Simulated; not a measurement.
**Si2Ni: relaxing cell and atoms**

Aim: for Si2Ni, 4 runs in a chain (relaxing cell and atoms).

Method: DFT LDA, scalar-relativistic, plane waves, PAW.

**1. The structure to begin with**

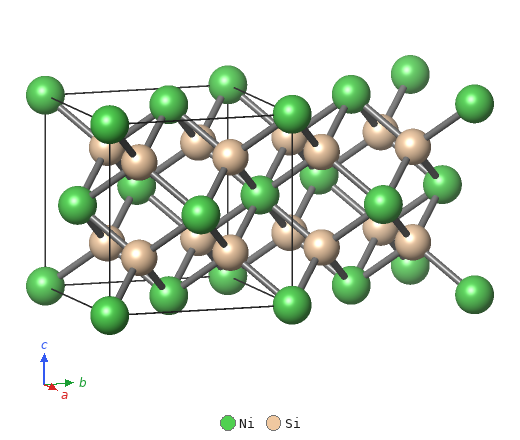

Start, viewed slightly off an axis; nickel green, silicon light orange. 1×2×1 cells are drawn. Atoms on the faces are drawn again on the opposite ones.

Structure file:

```
Ni Si
1.0
     5.40600    0.00000    0.00000
     0.00000    5.40600    0.00000
     0.00000    0.00000    5.40600
Ni Si
4 8
Direct
  0.00000 0.00000 0.00000
  0.00000 0.50000 0.50000
  0.50000 0.00000 0.50000
  0.50000 0.50000 0.00000
  0.25000 0.25000 0.25000
  0.75000 0.75000 0.75000
  0.25000 0.75000 0.75000
  0.75000 0.25000 0.25000
  0.75000 0.25000 0.75000
  0.25000 0.75000 0.25000
  0.75000 0.75000 0.25000
  0.25000 0.25000 0.75000
```

**2. Relaxing cell and atoms: Si2Ni, no spin**

Input file input.yaml:

```yaml
crystal:
  lattice:
    - [5.406, 0.0, 0.0]
    - [0.0, 5.406, 0.0]
    - [0.0, 0.0, 5.406]
  atoms:
    - { symbol: Ni, position: [0.0, 0.0, 0.0] }
    - { symbol: Ni, position: [0.0, 0.5, 0.5] }
    - { symbol: Ni, position: [0.5, 0.0, 0.5] }
    - { symbol: Ni, position: [0.5, 0.5, 0.0] }
    - { symbol: Si, position: [0.25, 0.25, 0.25] }
    - { symbol: Si, position: [0.75, 0.75, 0.75] }
    - { symbol: Si, position: [0.25, 0.75, 0.75] }
    - { symbol: Si, position: [0.75, 0.25, 0.25] }
    - { symbol: Si, position: [0.75, 0.25, 0.75] }
    - { symbol: Si, position: [0.25, 0.75, 0.25] }
    - { symbol: Si, position: [0.75, 0.75, 0.25] }
    - { symbol: Si, position: [0.25, 0.25, 0.75] }
scf:
  occupations: { method: methfessel_paxton, width: 0.1 }
output:
  forces: true
  stress: true
  eigenvalues: true
  write_density: true
  write_potential: true
  elf: true
  volumetric_format: npy
kpoints:
  mp_grid: { grid: [10, 10, 10] }
hamiltonian:
  xc: lda
relax:
  f_tol: 0.005
  adjacent_minimum: "off"
  cell: { stress_tol: 0.03, fix: [shape] }
```

Started as:

```
$ dft run input.yaml --threads 4 --pin off --max-ram 10240MiB --backend cpu --events-out ev --progress --plain --runs-dir out
```

Standard output:

```text
Warning: RAYON_NUM_THREADS=4 ignored (pool sized by the plan → 4); use --threads N
Engine: dft, x86_64-unknown-linux-gnu
Pseudopotentials: kind: paw
Pseudopotential: Ni, paw, valence charge 18, recommended cutoff 420 eV (normal), Ni.paw
Pseudopotential: Si, paw, valence charge 4, recommended cutoff 420 eV (normal), Si.paw
Functional definition: SPW92
  exchange = slater_x
  correlation = pw_c
Crystal: 12 atoms, lattice volume = 157.989 Å³
Basis set: ecut = 420 eV, 3071 PW (Γ)
Bands: 64, of which v1, the nominal top of the filled ones, is band 52 counted from 1 (51 counted from 0)
Symmetry: 192 space group operations
Space group: Fm-3m (ITA 225), of the structure as read, at distance tolerance 5.4e-5 Å
k-points: 56 of 1000
Non-local potential: Ni, projectors of the file, l = 0: 3, l = 1: 2, l = 2: 3, l = 3: 1
Non-local potential: Si, projectors of the file, l = 0: 2, l = 1: 2, l = 2: 2
PAW form: soft (Blöchl's): semilocal exchange-correlation on the pseudo side does not see the compensation charge
PAW frozen core: Ni, regenerated for the run's functional, and the local potential with it (the file was generated under x = pbe(κ = 0.804, μ = 0.2195149727645171), c = pbe(β = 0.06672455060314922))
PAW frozen core: Si, regenerated for the run's functional, and the local potential with it (the file was generated under x = pbe(κ = 0.804, μ = 0.2195149727645171), c = pbe(β = 0.06672455060314922))
PAW one-centre angular grid: Ni, 590 points (default); XC on 64 Gauss nodes
PAW one-centre angular grid: Si, 110 points (default); XC on 64 Gauss nodes
Initial density: superposition of atomic densities (neutral atoms: chi_scale 0, normalization atom), corrected by the library's trained network
Initial wavefunctions: pseudopotential atomic-orbital guess
Functional: x = slater, c = lda
SCF iter   1: F=—  HF=-27968.278172 eV  |F-HF|=—  |Δ(HF+E_count)|=         —  Δρ=1.69e-2  dr2=2.29e-1  ethr=1.77e-3  ⟨swp⟩=7.9  Hψ=15205  notcnv=0  defer=2
preconditioner: auto → Kerker (q_TF=auto, 2.545 Å⁻¹)  [metal: Δε(μ)=0.059 eV  Ē_g=7.384 eV  σ=0.100 eV  W_gap=0.45  n_scr=32 (ndim 8)  ℏωp=25.1 eV  f_vac=0.000  D(μ)=3.71/eV (n_scr^D=26)]
SCF iter   2: F=—  HF=-27968.243666 eV  |F-HF|=—  |Δ(HF+E_count)|=   3.45e-2  S|Δr|=    0.00e0  Δρ=4.38e-3  dr2=1.76e-2  ethr=2.20e-4  ⟨swp⟩=2.0  Hψ=5388  notcnv=0  defer=246
SCF iter   3: F=—  HF=-27968.240197 eV  |F-HF|=—  |Δ(HF+E_count)|=   3.47e-3  S|Δr|=    0.00e0  Δρ=1.37e-3  dr2=3.03e-3  ethr=1.69e-5  ⟨swp⟩=1.3  Hψ=3909  notcnv=0  defer=246
SCF iter   4: F=—  HF=-27968.238928 eV  |F-HF|=—  |Δ(HF+E_count)|=   1.27e-3  S|Δr|=    0.00e0  Δρ=3.28e-4  dr2=3.13e-4  ethr=2.91e-6  ⟨swp⟩=2.5  Hψ=5461  notcnv=0  defer=246
SCF iter   5: F=—  HF=-27968.238823 eV  |F-HF|=—  |Δ(HF+E_count)|=   1.05e-4  S|Δr|=    0.00e0  Δρ=1.53e-4  dr2=2.88e-5  ethr=3.01e-7  ⟨swp⟩=2.2  Hψ=5661  notcnv=0  defer=246
SCF iter   6: F=—  HF=-27968.238815 eV  |F-HF|=—  |Δ(HF+E_count)|=   7.93e-6  S|Δr|=    0.00e0  Δρ=1.01e-4  dr2=1.06e-5  ethr=2.77e-8  ⟨swp⟩=2.1  Hψ=5426  notcnv=0  defer=246
SCF iter   7: F=—  HF=-27968.238814 eV  |F-HF|=—  |Δ(HF+E_count)|=   7.98e-7  S|Δr|=    0.00e0  Δρ=1.13e-5  dr2=2.08e-7  ethr=1.02e-8  ⟨swp⟩=2.1  Hψ=4063  notcnv=0  defer=246
SCF iter   8: F=-27968.238814 eV  HF=-27968.238814 eV  |F-HF|=2.63e-8  |Δ(HF+E_count)|=   5.70e-8  S|Δr|=    0.00e0  Δρ=6.30e-6  dr2=4.97e-8  ethr=9.62e-11  ⟨swp⟩=14.4  Hψ=25532  notcnv=0
the search or the solves at the SCF's close seem to have found levels that the self-consistency loop had missed (the run counts 1). By its estimate they hold under 1e-12 electrons; where the run keeps them, the occupations were computed again with them
SCF 1 converged in 8 iterations: F = -27968.238814 eV  dr2 = 4.97e-8
relax step   1: F+E_penalty+E_count = -27968.23881399 eV  Δ(F+E_penalty+E_count) = +0.000e0 eV  max|allowed force component| = 2.149e-17 eV/Å  Δτ_max = 0.0000 Å  P = -4.971 GPa  Ω = 157.989 Å³  fix = [alpha, beta, gamma, b/a, c/a]  (8 SCF iters, dr2 threshold 1.00e-7 eV, accepted)
[... 14 lines left out ...]
relax step   2: F+E_penalty+E_count = -27968.30373506 eV  Δ(F+E_penalty+E_count) = -6.492e-2 eV  max|allowed force component| = 4.291e-17 eV/Å  Δτ_max = 0.0000 Å  P = -2.247 GPa  Ω = 155.188 Å³  energy of the carried Pulay correction = +1.400e-3 eV  fix = [alpha, beta, gamma, b/a, c/a]  (6 SCF iters, dr2 threshold 1.20e-6 eV, accepted)
[... 11 lines left out ...]
relax step   3: F+E_penalty+E_count = -27968.31983134 eV  Δ(F+E_penalty+E_count) = -1.610e-2 eV  max|allowed force component| = 3.600e-17 eV/Å  Δτ_max = 0.0000 Å  P = +0.137 GPa  Ω = 152.950 Å³  energy of the carried Pulay correction = +2.537e-3 eV  fix = [alpha, beta, gamma, b/a, c/a]  (6 SCF iters, dr2 threshold 1.20e-6 eV, accepted)
[... 9 lines left out ...]
relax step   4: F+E_penalty+E_count = -27968.31982105 eV  Δ(F+E_penalty+E_count) = +1.030e-5 eV  max|allowed force component| = 2.383e-17 eV/Å  Δτ_max = 0.0000 Å  P = +0.000 GPa  Ω = 153.074 Å³  energy of the carried Pulay correction = +2.474e-3 eV  fix = [alpha, beta, gamma, b/a, c/a]  (5 SCF iters, dr2 threshold 4.67e-8 eV, accepted)
[... 12 lines left out ...]
relax step   5: F+E_penalty+E_count = -27968.31763773 eV  Δ(F+E_penalty+E_count) = +2.183e-3 eV  max|allowed force component| = 2.323e-17 eV/Å  Δτ_max = 0.0000 Å  P = -0.014 GPa  Ω = 153.074 Å³  fix = [alpha, beta, gamma, b/a, c/a]  stress off target by 1.35e-2 GPa on what of the cell is left free  SCF on the basis re-selected at this cell (its energy is not comparable with the rows above)  (7 SCF iters)
basis re-selected at this cell: Δ(F+E_penalty+E_count) = +2.183e-3 eV, ΔP = -0.014 GPa vs the last step (what re-selecting the basis moved, of the pressure what is left beyond the Pulay correction that the steps carried, after the strain that the cell walked since its last selection, with what the two solves' SCF thresholds leave and, on support functions, any second-order correction that the steps lacked; it is no measure of the basis error at this ecutwfc). The dense FFT grid was sized anew with the basis: this SCF ran on 36×36×36 points, the steps before it on 40×40×40, so part of this shift can come from that change (see relax.cell in the input reference). This SCF's stress stands 1.35e-2 GPa from its target on what of the cell is left free (relax.cell.stress_tol is 3.00e-2 GPa) and its largest allowed force component is 2.32e-17 eV/Å (relax.f_tol is 5.00e-3 eV/Å): within both
SCF converged after 7 iterations
Stability not checked: this state was not tested for a lower state beside it, because cold or Methfessel-Paxton smearing, or corrected tetrahedra, fill the levels in a way that the test cannot read (fill_not_monotonic; see scf.lower_state_search)
Free energy (F): -27968.317638 eV
Harris-Foulkes:  -27968.317638 eV  (|F-HF|=0.00e0)
Internal energy: -27968.314254 eV  (E = F + TS)
E sigma→0 (E₀):  -27968.316792 eV
Entropy (-TS):   -0.003384 eV (-0.282 meV/atom)
Fermi energy:    13.597641 eV
--- Per-component energies (eV) ---
  E_band       = -1348.270298
  E_kinetic    = 1495.989939
  E_local      = -19485.197544  (includes V_loc(G=0)·N_el)
  E_nonlocal   = 2739.905726
  E_hartree    = 8421.664318
  E_xc         = -798.546219
  E_vxc        = -843.930036  (∫ρ·V_xc dr)
  E_paw        = -10126.054828  (= ΣΔE_a)
  E_vpaw       = -2098.368986  (= ΣTr[D̂ρ^β])
  E_aug_tail   = 0.001952  (compensation charges beyond the density's cutoff)
  E_ewald      = -10218.488725
  E_core_change = 2.411128  (= ΣΔE_core)
  E_smearing   = -0.003384  (= −TS)
  E_closure    = -0.000000  (closes the sum)
  Σ components = -27968.317638   (vs F -27968.317638, Δ=0.00e0)
--- Forces (eV/Å), atoms counted from 1 ---
  atom   1  Ni     0.00000000    -0.00000000     0.00000000
  atom   2  Ni     0.00000000    -0.00000000     0.00000000
  atom   3  Ni    -0.00000000     0.00000000     0.00000000
  atom   4  Ni    -0.00000000     0.00000000     0.00000000
  atom   5  Si     0.00000000    -0.00000000     0.00000000
  atom   6  Si    -0.00000000     0.00000000    -0.00000000
  atom   7  Si     0.00000000    -0.00000000     0.00000000
  atom   8  Si    -0.00000000     0.00000000    -0.00000000
  atom   9  Si     0.00000000    -0.00000000     0.00000000
  atom  10  Si    -0.00000000     0.00000000    -0.00000000
  atom  11  Si     0.00000000    -0.00000000     0.00000000
  atom  12  Si     0.00000000     0.00000000    -0.00000000
  max |Σ_I F_I| component: 1.42e-17 eV/Å
--- Stress (GPa, compression-positive) ---
       -0.013507      -0.000000       0.000000
       -0.000000      -0.013507       0.000000
        0.000000       0.000000      -0.013507
  P = ⅓ Tr σ = -0.0135 GPa (-0.135 kbar)
--- Band table (eV; the first three rows and the last of 56) ---
  k-point 0: bands = ["-90.3929", "-90.3929", "-90.3929", "-90.3929", "-51.2268", "-51.2268", "-51.2268", "-51.2260", "-51.2260", "-51.2260", "-51.2260", "-51.2260", "-51.2260", "-51.2256", "-51.2256", "-51.2256", "-0.5571", "3.5684", "3.5684", "3.5684", "5.2819", "5.2819", "5.2819", "6.0790", "6.0790", "6.0790", "8.1259", "8.1259", "8.1259", "8.9240", "8.9240", "8.9240", "8.9240", "8.9240", "8.9240", "9.7497", "9.7497", "9.7497", "9.7497", "9.7497", "9.7497", "9.8649", "9.8649", "9.9425", "9.9425", "9.9425", "10.2912", "10.2912", "10.2912", "13.1737", "13.1737", "13.1737", "13.4207", "14.8932", "14.8932", "14.8932", "15.3381", "15.3381", "15.3381", "15.7895", "15.7895", "15.7895", "18.3263", "18.3263"]
[... 3 lines left out ...]
--- Relaxed structure (4 steps of the walk, 4 accepted, 1 SCFs on fresh bases) ---
  F+E_penalty+E_count = -27968.31763773 eV   max|allowed force component| = 2.323e-17 eV/Å   (the final SCF, on the basis selected at the relaxed cell)
  cell:  # Å, volume = 153.0740 Å³
    - [5.349343243074663, 1.1213034380002626e-97, 6.306904906607699e-98]
    - [1.1213034380002626e-97, 5.349343243074663, 1.2674337183632971e-99]
    - [6.306904906607699e-98, 1.2674337183632971e-99, 5.349343243074663]
  atoms:
    - { symbol: Ni, position: [2.7156156746089743e-36, 2.4121625351686837e-36, -9.807141589299607e-36] }
    - { symbol: Ni, position: [1.041598069072439e-35, 0.5, 0.5] }
    - { symbol: Ni, position: [0.5, -1.5980576795492538e-35, 0.5] }
    - { symbol: Ni, position: [0.5, 0.5, -9.482427401873052e-36] }
    - { symbol: Si, position: [0.25, 0.25, 0.25] }
    - { symbol: Si, position: [0.7500000000000001, 0.7500000000000001, 0.7500000000000001] }
    - { symbol: Si, position: [0.25, 0.7500000000000001, 0.7500000000000001] }
    - { symbol: Si, position: [0.7500000000000001, 0.25, 0.25] }
    - { symbol: Si, position: [0.7500000000000001, 0.25, 0.7500000000000001] }
    - { symbol: Si, position: [0.25, 0.7500000000000001, 0.25] }
    - { symbol: Si, position: [0.7500000000000001, 0.7500000000000001, 0.25] }
    - { symbol: Si, position: [0.25, 0.25, 0.7500000000000001] }
```

Wall time 79 s (4 threads of Intel Xeon Platinum 8259CL at 2.50GHz (Skylake/Cascade Lake), shared host); peak memory 0.9 GiB.

Step by step:

| step | energy from step 1 (eV/cell) | largest force component (eV/Å) | pressure (GPa) | volume (Å³) |
| --- | --- | --- | --- | --- |
| 1 | 0.0000 | 0.0000 | -4.97 | 157.99 |
| 2 | -0.0649 | 0.0000 | -2.25 | 155.19 |
| 3 | -0.0810 | 0.0000 | 0.14 | 152.95 |
| 4 | -0.0810 | 0.0000 | 0.00 | 153.07 |
| 5 | -0.0788 | 0.0000 | -0.01 | 153.07 |

Step 1 is the start. Step 5 repeats the geometry before it on a plane-wave basis chosen anew for that cell, so its energy need not be comparable with the rows above.

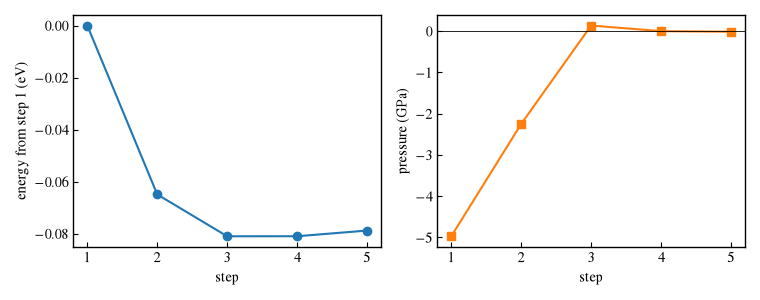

Energy and pressure along the relaxation.

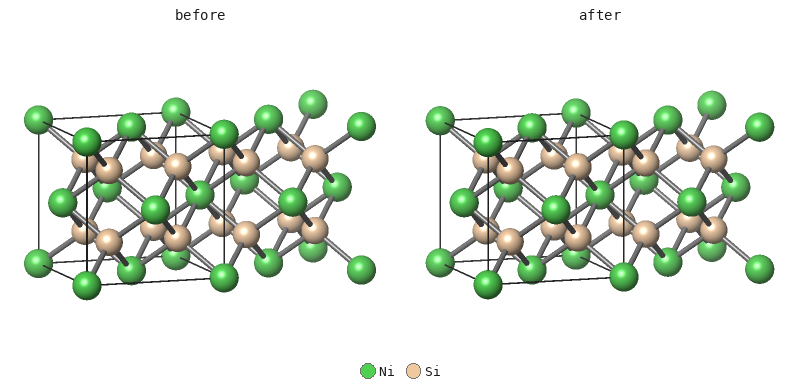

Before and after, at one scale. The change is too small to see at this scale.

|  | before | after | change |
| --- | --- | --- | --- |
| a (Å) | 5.406 | 5.349 | -1.0 % |
| b (Å) | 5.406 | 5.349 | -1.0 % |
| c (Å) | 5.406 | 5.349 | -1.0 % |
| volume (Å³/atom) | 13.17 | 12.76 | -3.1 % |
| shortest distance (Å) | 2.341 | 2.316 | -1.0 % |
| space group (0.01 Å) | Fm-3m | Fm-3m | same |

The run keeps the 192 symmetry operations of the start, so it could not have lowered the symmetry.

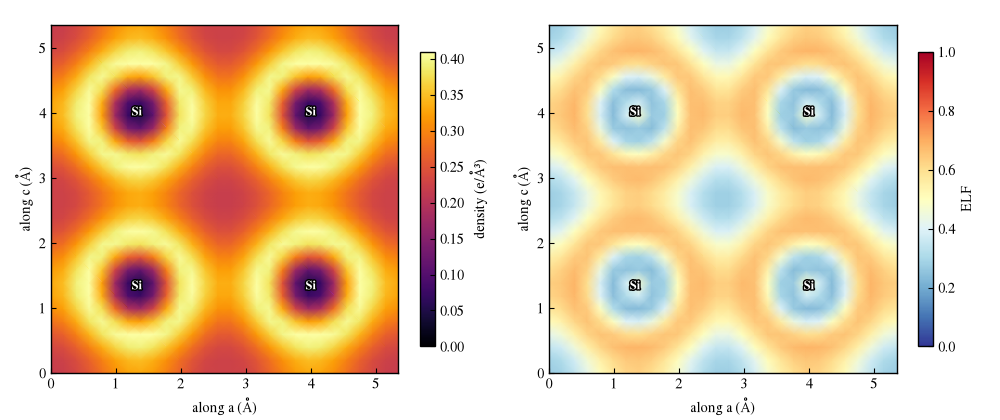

Density (left) and ELF (right) in a lattice plane of the grid's cell (edges 5.35 and 5.35 Å, at 0.250 of the third edge), which holds Si. Only atoms in the plane are labelled. Both are smooth fields of the valence electrons: close to the nuclei they are not physical.

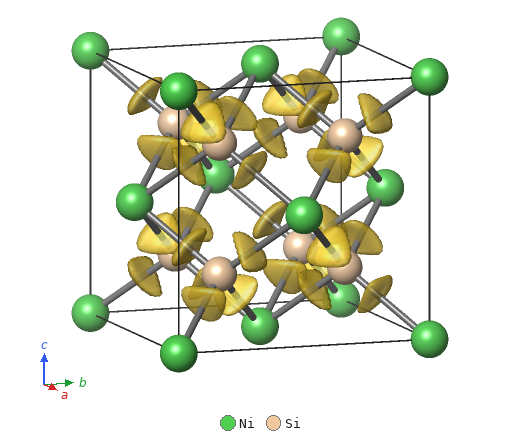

Surface of ELF = 0.71, drawn in one cell.

Maxima of ELF outside the ion cores: 0.77 on the Si–Ni line, 0.8 Å from Si.

[end of part 1 of 4]
